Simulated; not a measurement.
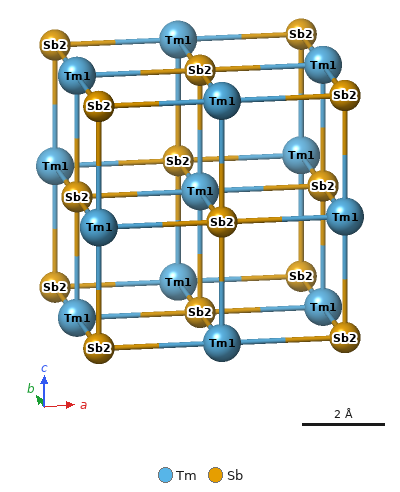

The structure (ball-and-stick view of the cell 4 times as large as that of the calculation, set on its symmetry axes, seen slightly off an axis; atoms are numbered from 1 in the order of the input). An atom can appear more than once, as a periodic image. Near neighbours in the periodic cell (some may lie outside the picture): Tm has 6 Sb at 3.05 Å; Sb has 6 Tm at 3.05 Å.

Run report: TmSb, single-point calculation

TmSb (2 atoms in the cell), computed with DFT LDA+U, scalar-relativistic, plane waves, PAW, Ueff = 5 eV on Tm f, no spin polarisation.

It belongs to a series of runs on one base structure; here: no spin polarisation. Figures and captions count atoms from 1; the log counts them from 0 in places.

**The program's output**
```
Tm: projections on atomic orbitals take those of the free atom [Kr 4d10] 4f13 5s2 5p6 5d0 6s2, of charge +0.00 (hamiltonian.pseudopotentials.projection_atoms); the dataset's partial waves leave at most 2.0e-4 of an orbital's norm unspanned inside its sphere
Sb: projections on atomic orbitals take those of the free atom [Kr] 4d10 5s2 5p3, of charge +0.00 (hamiltonian.pseudopotentials.projection_atoms); the dataset's partial waves leave at most 3.6e-6 of an orbital's norm unspanned inside its sphere
Engine: dft, aarch64-unknown-linux-gnu
Pseudopotentials: kind: paw
Pseudopotential: Tm, paw, valence charge 23, recommended cutoff 420 eV (normal), Tm.paw
Pseudopotential: Sb, paw, valence charge 15, recommended cutoff 420 eV (normal), Sb.paw
Functional definition: SPW92
  exchange = slater_x
  correlation = pw_c
Crystal: 2 atoms, lattice volume = 56.896 Å³
Basis set: ecut = 420 eV, 1139 PW (Γ)
Bands: 23, of which v1, the nominal top of the filled ones, is band 19 counted from 1 (18 counted from 0)
Symmetry: 48 space group operations
Space group: Fm-3m (ITA 225), of the structure as read, at distance tolerance 3.8e-5 Å
k-points: 29 of 512
Non-local potential: Tm, projectors of the file, l = 0: 3, l = 1: 2, l = 2: 2, l = 3: 3
Non-local potential: Sb, projectors of the file, l = 0: 2, l = 1: 2, l = 2: 2, l = 3: 2
PAW form: soft (Blöchl's): semilocal exchange-correlation on the pseudo side does not see the compensation charge
PAW frozen core: Tm, regenerated for the run's functional, and the local potential with it (the file was generated under x = pbe(κ = 0.804, μ = 0.2195149727645171), c = pbe(β = 0.06672455060314922))
PAW frozen core: Sb, regenerated for the run's functional, and the local potential with it (the file was generated under x = pbe(κ = 0.804, μ = 0.2195149727645171), c = pbe(β = 0.06672455060314922))
PAW one-centre angular grid: Tm, 590 points (default); XC on 64 Gauss nodes
PAW one-centre angular grid: Sb, 590 points (default); XC on 64 Gauss nodes
Initial density: superposition of atomic densities (chi_scale 0.1, normalization cell, long waves kept (reshape's long-wave potential 0.00 eV rms))
Initial wavefunctions: pseudopotential atomic-orbital guess
Functional: x = slater, c = lda
SCF iter   1: F=—  HF=-19023.245090 eV  |F-HF|=—  |Δ(HF+E_count)|=         —  Δρ=2.60e-1  dr2=3.30e1  ethr=3.10e-3  ⟨swp⟩=5.5  Hψ=2863  notcnv=0
preconditioner: auto → Kerker (q_TF=auto, 2.551 Å⁻¹)  [metal: Δε(μ)=0.041 eV  Ē_g=16.138 eV  σ=0.050 eV  W_gap=0.43  n_scr=14 (ndim 8)  ℏωp=29.5 eV  f_vac=0.000  D(μ)=4.03/eV (n_scr^D=58)]
SCF iter   2: F=—  HF=-19036.199134 eV  |F-HF|=—  |Δ(HF+E_count)|=    1.30e1  Δρ=9.63e-1  dr2=3.39e2  ethr=3.10e-3  ⟨swp⟩=6.7  Hψ=2461  notcnv=0  defer=13  recentre
SCF iter   3: F=—  HF=-19019.787071 eV  |F-HF|=—  |Δ(HF+E_count)|=    1.64e1  Δρ=2.12e-1  dr2=2.20e1  ethr=3.10e-3  ⟨swp⟩=4.9  Hψ=2209  notcnv=0  defer=2
SCF iter   4: F=—  HF=-19018.202057 eV  |F-HF|=—  |Δ(HF+E_count)|=    1.59e0  Δρ=1.53e-1  dr2=1.27e1  ethr=3.10e-3  ⟨swp⟩=2.9  Hψ=1342  notcnv=0  defer=12
SCF iter   5: F=—  HF=-19018.178106 eV  |F-HF|=—  |Δ(HF+E_count)|=   2.40e-2  Δρ=1.92e-1  dr2=1.59e1  ethr=3.10e-3  ⟨swp⟩=3.0  Hψ=1597  notcnv=0  defer=12
SCF iter   6: F=—  HF=-19019.382143 eV  |F-HF|=—  |Δ(HF+E_count)|=    1.20e0  Δρ=2.39e-1  dr2=2.39e1  ethr=3.10e-3  ⟨swp⟩=3.3  Hψ=1126  notcnv=0  defer=12
SCF iter   7: F=—  HF=-19022.202688 eV  |F-HF|=—  |Δ(HF+E_count)|=    2.82e0  Δρ=3.05e-1  dr2=3.75e1  ethr=3.10e-3  ⟨swp⟩=3.4  Hψ=1663  notcnv=0  defer=12
SCF iter   8: F=—  HF=-19021.748358 eV  |F-HF|=—  |Δ(HF+E_count)|=   4.54e-1  Δρ=3.00e-1  dr2=3.61e1  ethr=3.10e-3  ⟨swp⟩=1.6  Hψ=937  notcnv=0  defer=12
SCF iter   9: F=—  HF=-19020.293616 eV  |F-HF|=—  |Δ(HF+E_count)|=    1.45e0  Δρ=2.71e-1  dr2=2.96e1  ethr=3.10e-3  ⟨swp⟩=3.9  Hψ=1363  notcnv=0  defer=12
SCF iter  10: F=—  HF=-19022.223500 eV  |F-HF|=—  |Δ(HF+E_count)|=    1.93e0  Δρ=2.84e-1  dr2=3.34e1  ethr=3.10e-3  ⟨swp⟩=3.3  Hψ=1310  notcnv=0  defer=12
SCF iter  11: F=—  HF=-19020.477840 eV  |F-HF|=—  |Δ(HF+E_count)|=    1.75e0  Δρ=2.50e-1  dr2=2.66e1  ethr=3.10e-3  ⟨swp⟩=2.9  Hψ=1337  notcnv=0  defer=12
SCF iter  12: F=—  HF=-19017.264937 eV  |F-HF|=—  |Δ(HF+E_count)|=    3.21e0  Δρ=1.12e-1  dr2=5.27e0  ethr=3.10e-3  ⟨swp⟩=4.7  Hψ=1804  notcnv=0  defer=18
SCF iter  13: F=—  HF=-19017.129740 eV  |F-HF|=—  |Δ(HF+E_count)|=   1.35e-1  Δρ=6.76e-2  dr2=1.90e0  ethr=3.10e-3  ⟨swp⟩=3.3  Hψ=1362  notcnv=0  defer=8
SCF iter  14: F=—  HF=-19017.146727 eV  |F-HF|=—  |Δ(HF+E_count)|=   1.70e-2  Δρ=7.44e-2  dr2=2.32e0  ethr=3.10e-3  ⟨swp⟩=1.1  Hψ=903  notcnv=0  defer=8
SCF iter  15: F=—  HF=-19017.111893 eV  |F-HF|=—  |Δ(HF+E_count)|=   3.48e-2  Δρ=6.43e-2  dr2=1.70e0  ethr=3.10e-3  ⟨swp⟩=2.7  Hψ=790  notcnv=0  defer=8
SCF iter  16: F=—  HF=-19017.115808 eV  |F-HF|=—  |Δ(HF+E_count)|=   3.92e-3  Δρ=6.02e-2  dr2=1.51e0  ethr=3.10e-3  ⟨swp⟩=1.2  Hψ=896  notcnv=0  defer=8
SCF iter  17: F=—  HF=-19017.110215 eV  |F-HF|=—  |Δ(HF+E_count)|=   5.59e-3  Δρ=5.21e-2  dr2=1.15e0  ethr=3.10e-3  ⟨swp⟩=1.2  Hψ=666  notcnv=0  defer=8
SCF iter  18: F=—  HF=-19017.134563 eV  |F-HF|=—  |Δ(HF+E_count)|=   2.43e-2  Δρ=6.22e-2  dr2=1.65e0  ethr=3.03e-3  ⟨swp⟩=1.3  Hψ=683  notcnv=0  defer=8
SCF iter  19: F=—  HF=-19017.062126 eV  |F-HF|=—  |Δ(HF+E_count)|=   7.24e-2  Δρ=1.17e-2  dr2=7.39e-2  ethr=3.03e-3  ⟨swp⟩=1.5  Hψ=701  notcnv=0  defer=8
SCF iter  20: F=—  HF=-19017.057862 eV  |F-HF|=—  |Δ(HF+E_count)|=   4.26e-3  Δρ=1.68e-3  dr2=1.53e-3  ethr=1.95e-4  ⟨swp⟩=2.7  Hψ=1285  notcnv=0  defer=9
SCF iter  21: F=—  HF=-19017.057915 eV  |F-HF|=—  |Δ(HF+E_count)|=   5.29e-5  Δρ=7.70e-4  dr2=3.30e-4  ethr=4.04e-6  ⟨swp⟩=2.4  Hψ=958  notcnv=0  defer=9
SCF iter  22: F=—  HF=-19017.057787 eV  |F-HF|=—  |Δ(HF+E_count)|=   1.27e-4  Δρ=2.29e-3  dr2=2.43e-3  ethr=8.68e-7  ⟨swp⟩=2.2  Hψ=1075  notcnv=0  defer=9
SCF iter  23: F=—  HF=-19017.057713 eV  |F-HF|=—  |Δ(HF+E_count)|=   7.43e-5  Δρ=2.09e-4  dr2=2.80e-5  ethr=8.68e-7  ⟨swp⟩=2.1  Hψ=868  notcnv=0  defer=9
SCF iter  24: F=—  HF=-19017.057714 eV  |F-HF|=—  |Δ(HF+E_count)|=   9.12e-7  Δρ=1.28e-4  dr2=7.73e-6  ethr=7.38e-8  ⟨swp⟩=2.3  Hψ=1110  notcnv=0  defer=9
SCF iter  25: F=—  HF=-19017.057714 eV  |F-HF|=—  |Δ(HF+E_count)|=   2.60e-7  Δρ=6.59e-5  dr2=2.06e-6  ethr=2.03e-8  ⟨swp⟩=1.2  Hψ=702  notcnv=0  defer=9
SCF iter  26: F=-19017.057714 eV  HF=-19017.057714 eV  |F-HF|=1.23e-8  |Δ(HF+E_count)|=   5.32e-8  Δρ=2.12e-6  dr2=4.70e-9  ethr=2.63e-10  ⟨swp⟩=8.4  Hψ=4282  notcnv=0
SCF 1 converged in 26 iterations: F = -19017.057714 eV  dr2 = 4.70e-9
  greatest PAW one-centre occupation: 0.998 electrons in one spin orbital (limit 2), on the Tm atom at site 0 (counted from 0), in its partial waves of l = 0
```

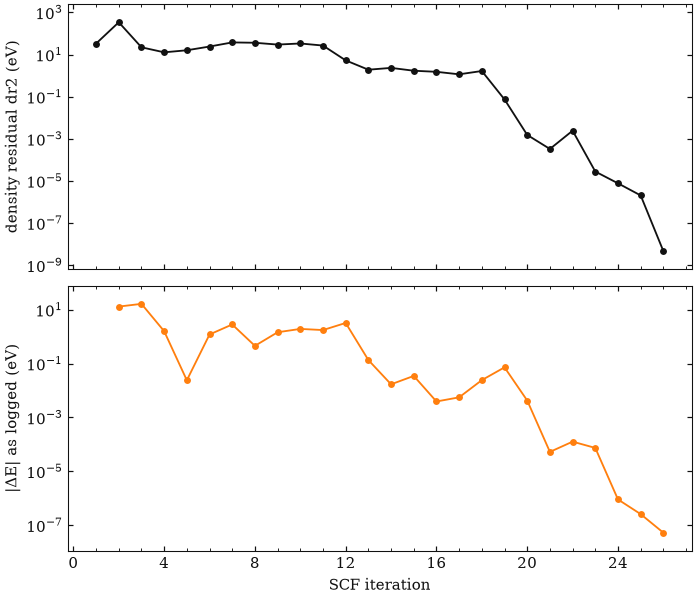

Convergence of the self-consistent field: density residual dr2 and size of the energy change against the SCF iteration. The residual falls unevenly and jumps up by a factor of two or more 2 times on the way down.

```
SCF converged after 26 iterations
Free energy (F): -19017.057714 eV
Harris-Foulkes:  -19017.057714 eV  (|F-HF|=1.23e-8)
Internal energy: -19017.044004 eV  (E = F + TS)
E sigma→0 (E₀):  -19017.050859 eV
Entropy (-TS):   -0.013711 eV (-6.855 meV/atom)
Fermi energy:    10.476409 eV
--- Per-component energies (eV) ---
  E_band       = -134.215086
  E_kinetic    = 562.621950
  E_local      = -7774.327286  (includes V_loc(G=0)·N_el)
  E_nonlocal   = 1890.226506
  E_hartree    = 3343.781467
  E_xc         = -302.252617
  E_vxc        = -292.091294  (∫ρ·V_xc dr)
  E_hubbard    = 2.328143  (on-site DFT+U / exact-exchange correction)
  E_vhub       = -27.679659  (the Hubbard potential's part of the band-sum identity)
  E_paw        = -11778.638458  (= ΣΔE_a)
  E_vpaw       = -1180.526780  (= ΣTr[D̂ρ^β])
  E_aug_tail   = -0.000006  (compensation charges beyond the density's cutoff)
  E_ewald      = -4963.370300
  E_core_change = 2.586597  (= ΣΔE_core)
  E_smearing   = -0.013711  (= −TS)
  E_closure    = 0.000000  (closes the sum)
  Σ components = -19017.057714   (vs F -19017.057714, Δ=0.00e0)
--- Forces (eV/Å), atoms counted from 1 ---
  atom   1  Tm     0.00000000    -0.00000000     0.00000000
  atom   2  Sb    -0.00000000     0.00000000    -0.00000000
  max |Σ_I F_I| component: 7.63e-29 eV/Å
--- Stress (GPa, compression-positive) ---
       -0.691053      -0.000000       0.000000
       -0.000000      -0.691053       0.000000
        0.000000      -0.000000      -0.691053
  P = ⅓ Tr σ = -0.6911 GPa (-6.911 kbar)
--- Band table (eV; the first three rows and the last of 29) ---
  k-point 0: bands = ["-37.5429", "-17.1616", "-17.1616", "-17.1289", "-17.1289", "-17.1289", "-11.0489", "-11.0489", "-11.0489", "0.9167", "9.5579", "9.5579", "9.5579", "9.5974", "10.3736", "10.3736", "10.3736", "12.2991", "12.2991", "12.2991", "13.4031", "13.4031", "13.4031"]
  k-point 1: bands = ["-37.5425", "-17.1626", "-17.1626", "-17.1288", "-17.1285", "-17.1285", "-11.0681", "-11.0475", "-11.0475", "1.0941", "9.4366", "9.5628", "9.5628", "9.6051", "10.3616", "10.3616", "10.3742", "11.0484", "11.6165", "11.6165", "13.7046", "13.7243", "13.7243"]
  k-point 2: bands = ["-37.5416", "-17.1652", "-17.1652", "-17.1286", "-17.1273", "-17.1273", "-11.1138", "-11.0443", "-11.0443", "1.5774", "8.6348", "9.5817", "9.5817", "9.6228", "10.0377", "10.3351", "10.3351", "10.3755", "10.7330", "10.7330", "13.8895", "14.3709", "14.3709"]
  k-point 28: bands = ["-37.5396", "-17.1649", "-17.1600", "-17.1270", "-17.1270", "-17.1225", "-11.1197", "-11.1197", "-11.0822", "2.4245", "8.8507", "8.8825", "8.8825", "9.6880", "9.7973", "9.7973", "9.8313", "10.3236", "10.3236", "10.4707", "14.7144", "14.7144", "14.8179"]
Occupation matrices written to [file]
--- Löwdin populations: 2 sites ---
  site symbol       q [e]
     0     Tm     23.2771
     1     Sb     14.6894
  spilling = 0.000883 (of n_electrons = 38.000000)
--- Occupation matrices: 1 shell (run DFT+U table (all-electron-ortho-atomic); ε = 2.82e-3) ---
  Tm0 f_4F: site group Oh (m-3m)
  Tm0 f_4F -      Tr n = 6.4672  λ = 0.853 0.853 0.853 0.970 0.970 0.970 0.998  [3× z(x2-y2) 0.33 (T2u 1.00) T2u(1.00) | 3× z3 0.33 (T1u 1.00) T1u(1.00) | xyz 1.00 (A2u 1.00) A2u(1.00)]
  Tr n, λ and their labels are of the run-group-symmetrised matrices; stabiliser: 96 of 96 elements of G0×{1,Θ} (closed), max defect 5.1e-15 at τ = 6.0e-4
```

**File populations.tsv**
```
# site	symbol	l	j	q
# orbitals = lowdin
# n_electrons = 38.000000
# spilling = 0.000883
# projection_atom_Tm: [Kr 4d10] 4f13 5s2 5p6 5d0 6s2
# projection_atom_Sb: [Kr] 4d10 5s2 5p3
0	Tm	0_5S	-	1.953540
0	Tm	0_6S	-	0.438588
0	Tm	1_5P	-	5.980674
0	Tm	2_5D	-	1.914876
0	Tm	3_4F	-	12.989428
1	Sb	0_5S	-	1.390529
1	Sb	1_5P	-	3.309906
1	Sb	2_4D	-	9.988924
```

This output came from the following input.

**The input**
```yaml
crystal:
  lattice:
    - [0.0, 3.0526984986, 3.0526984986]
    - [3.0526984986, 0.0, 3.0526984986]
    - [3.0526984986, 3.0526984986, 0.0]
  atoms:
    - { symbol: Tm, position: [0.5, 0.5, 0.5] }
    - { symbol: Sb, position: [0.0, 0.0, 0.0] }
basis:
  ecutwfc: 420
  ecutrho_ratio: 4
kpoints:
  mp_grid: { grid: [8, 8, 8] }
hamiltonian:
  xc: lda
  hubbard: { sites: [{ species: Tm, l: f, u_eff: 5.0 }] }
scf:
  occupations: { method: gaussian, width: 0.05 }
output:
  forces: true
  stress: true
  eigenvalues: true
  populations: true
  hubbard: { sites: [{ species: Tm, l: f }] }
```

Run as:
```bash
dft run input.yaml --threads 4 --pin off --max-ram 9216MiB --backend cpu --events-out ev --progress --plain --runs-dir out
```

**Key numbers**

```json
{"quantity": "outcome", "value": "converged"}
{"quantity": "space group (tolerance 0.01 Å)", "value": "Fm-3m (225)"}
{"quantity": "electrons treated", "value": "38"}
{"quantity": "free energy", "value": "−19017.0577 eV"}
{"quantity": "Fermi energy", "value": "10.476 eV"}
{"quantity": "gap on the k-point mesh", "value": "none (metallic)"}
{"quantity": "pressure", "value": "−0.69 GPa"}
{"quantity": "largest force (length of the vector)", "value": "under 0.001 eV/Å"}
{"quantity": "hardware", "value": "4 threads of Arm Neoverse V2, 24 GiB of memory available, shared host"}
{"quantity": "wall time", "value": "2.2 s (CPU time 7.5 s)"}
{"quantity": "peak memory", "value": "0.4 GiB"}
```

**Notes**

The f shell of Tm is treated without spin polarisation or localised f states, so volume, moduli and energies can differ much from those of the real material. DFT+U on an f shell has many self-consistent states, and spin–orbit coupling is left out here.
